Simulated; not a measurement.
# Pair distribution of amorphous HfO₂

Amorphous HfO₂ at 8.75 g/cm³. 72 atoms were held at 3200 K for 0.7 ps with the machine-learned potential MACE-MP-0b2 and cooled to 300 K within 2.7 ps, a quench that leaves the atoms little time to order. After that cell and atoms were relaxed with PBE, which took the density from 8.50 to 8.75 g/cm³. g(r) compares the number of pairs at each distance with that of a uniform spread of atoms, here smoothed by 0.05 Å.

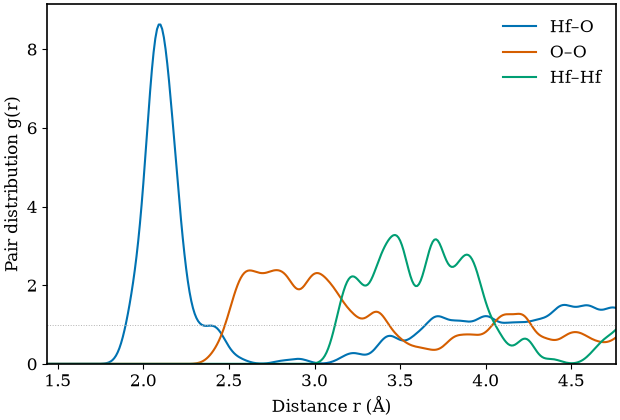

The Hf–O bonds average 2.14 Å, with a spread of 0.12 Å. Any cutoff between 2.58 and 2.80 Å counts the same neighbours: 6.21 for each Hf atom on average. Beyond 4.8 Å, half the width of the box, the cell's own copies would show.

Values given without a source come from calculations.

Cost of the run (cell relaxation, PBE, HfO2, 72 atoms, k-mesh 1×1×1, cutoff 420 eV): 9.2 min of wall time on 4 threads of Arm Neoverse V1, shared host.
